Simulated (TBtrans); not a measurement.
# Nine atomic layers of ZnSe(001), Se-terminated, between Au(100) leads: one junction, two ways to compute it

The conductance of nine atomic layers of ZnSe(001), Se-terminated, between Au(100) leads, counted for one cell of the surface net, at zero bias, for electrons of each energy, on one geometry (PBE, SIESTA), by DZP basis; SZP basis. SZ, SZP and DZP are atomic-orbital bases of growing size. To fit on one net, parts of the stack are strained in the plane by up to 2.7 %. Spin–orbit coupling is left out. Both spins are treated alike.

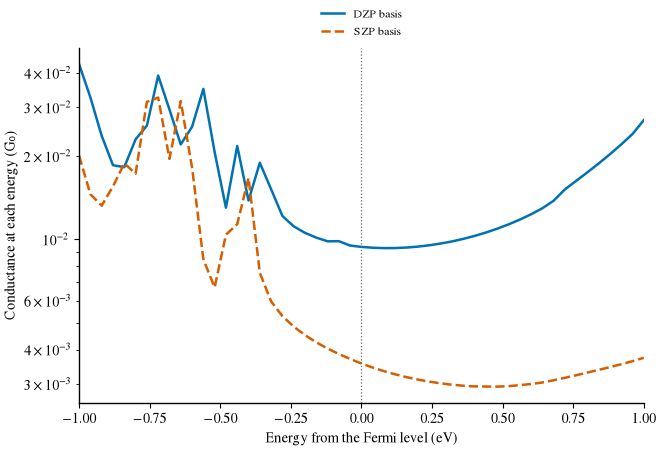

| run | conductance at the Fermi level (G₀ = 2e²/h) |
| --- | --- |
| DZP basis | 0.00940 |
| SZP basis | 0.00356 |

At the Fermi level the largest conductance, 0.00940 G₀ (DZP basis), is 2.6 times the smallest, 0.00356 G₀ (SZP basis). Elsewhere in the window they part by up to a factor of 7.2. Peaks and dips narrower than the step between energies can be missed or misdrawn. PBE makes the gap of a semiconductor too small, which as a rule lets too much through.

Wall times in the study that this comes from, which may hold more runs than are used here (TBtrans, transmission, PBE, Zn4Au26Se5, 35 atoms, k-mesh 6×6×2, transverse mesh 12×12), all on 4 MPI ranks of Arm Neoverse N1, shared host:

| basis | wall time |
| --- | --- |
| DZP | 10 min |
| SZP | 3.4 min |

Each time is that of one step. Some steps read the files of earlier runs, which need not all be listed here.
